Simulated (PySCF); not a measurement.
# C4H7N3Si (SMILES C=Cc1n[nH]nc1[SiH3]): what the fields show

```xyz
15

C     2.7147   -0.0329   -0.3316
C     1.4805   -0.3942   -0.0032
C     0.3203    0.4378   -0.2128
N     0.3520    1.6625   -0.7329
N    -0.9032    2.0463   -0.7432
N    -1.7646    1.1722   -0.2725
C    -1.0346    0.1228    0.0828
Si   -1.8006   -1.4222    0.8105
H     2.9057    0.9268   -0.7806
H     3.5600   -0.6780   -0.1636
H     1.2714   -1.3556    0.4480
H    -1.1843    2.9510   -1.0912
H    -1.2155   -1.6467    2.1366
H    -3.2437   -1.2305    0.8945
H    -1.4625   -2.5513   -0.0625
```

Geometry: GFN2-xTB.

Theory: PBE0/def2-SVPD, SCF density, gas phase (PySCF 2.14.0).

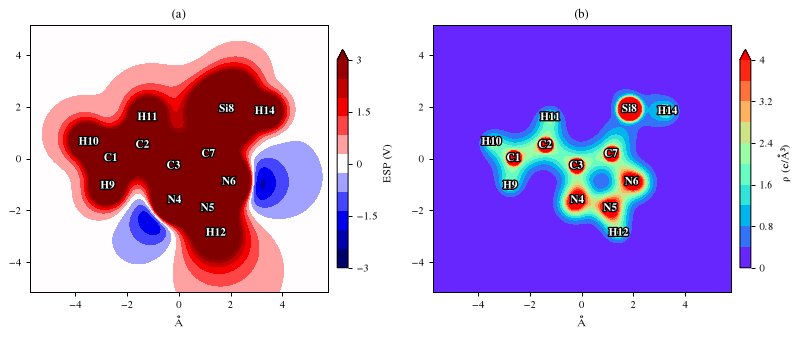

Figure 1. (a) molecular electrostatic potential; (b) total electron density on the plane of atoms C3, C7 and N6.

Read the bonding off the picture.

The plane passes through C, N, Si and H nuclei.
N–N (1.31 Å): the density is about 2.7 e/Å³ at the midpoint.
C–N (1.33 Å): ρ is about 2.5 e/Å³ halfway.
C–C (1.33 Å): the density is about 2.3 e/Å³ at the midpoint.
C–Si (1.87 Å): the density is about 0.95 e/Å³ at the midpoint.
N–H (1.01 Å): the density is about 3 e/Å³ at the midpoint.
In this plane, outside the dense part of the molecule, the potential is most negative (−2.0 V) near N6.

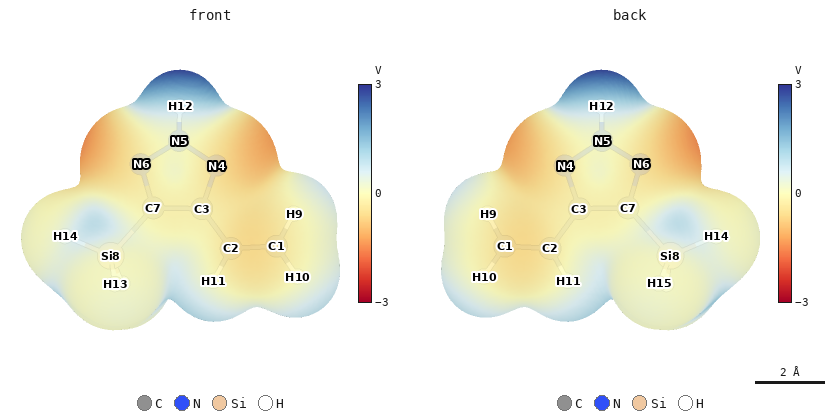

Figure 2. The molecular electrostatic potential painted on the density surface at 0.002 e/bohr³, seen from the front and from behind; the colour scale runs from red (negative) to blue (positive).

Where is the surface potential most negative and most positive?

The most negative region (about −1.4 V, or −32 kcal/mol for a unit charge) lies over N6, the most positive (about +2.7 V, or +62 kcal/mol for a unit charge) over H12. N6 is a likely acceptor of a hydrogen bond.

How polar is the molecule by this calculation?

Its dipole moment is 0.36 D.

Cost: the TDDFT PBE0/def2-SVPD run behind this (15 atoms in its input) took 63 s on one thread of Arm Neoverse V1, with a peak memory of 0.87 GiB. The host was shared, so the time is rough.
